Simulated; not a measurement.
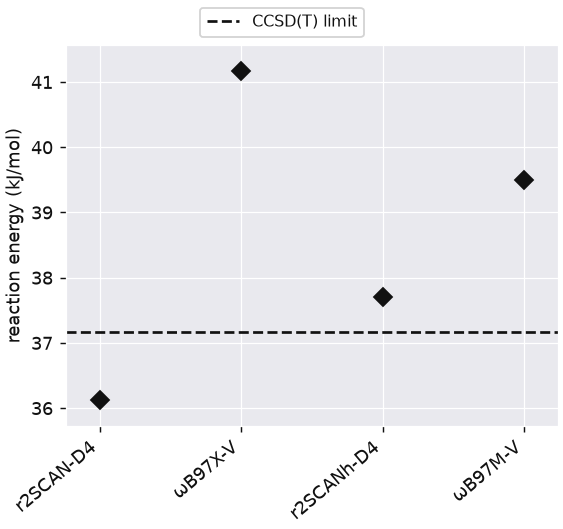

Electronic reaction energy of InBrCl₂ ([Cl][In]([Cl])[Br]) + CH₄S (CS) → CH₃Cl₂InS (C[S][In]([Cl])[Cl]) + HBr (Br) (SMILES in brackets) at several levels (functionals in def2-TZVPP unless a basis is named), isolated molecules at PBE0-D4 triple-zeta geometries, minima by their frequencies, no zero-point or thermal terms. The line is frozen-core CCSD(T) at the basis limit (MP2 extrapolated from triple and quadruple zeta, plus CCSD(T) less MP2 in a smaller set). Core potentials past Kr.

What range do the values span, the line included?

From 36.1 kJ/mol (r2SCAN-D4) to 41.2 kJ/mol (ωB97X-V).

Give the values.

```
        level  kJ/mol  less CCSD(T) limit
    r2SCAN-D4    36.1                −1.0
      ωB97X-V    41.2                 4.0
   r2SCANh-D4    37.7                 0.5
      ωB97M-V    39.5                 2.3
CCSD(T) limit    37.2                 0.0
```

Known limits of this run: no scalar relativity up to krypton; outer-core shells are correlated without core-valence functions, which makes the correlated values less sure; spin-orbit coupling is left out, and with In it can shift these values; one conformer of each flexible molecule.
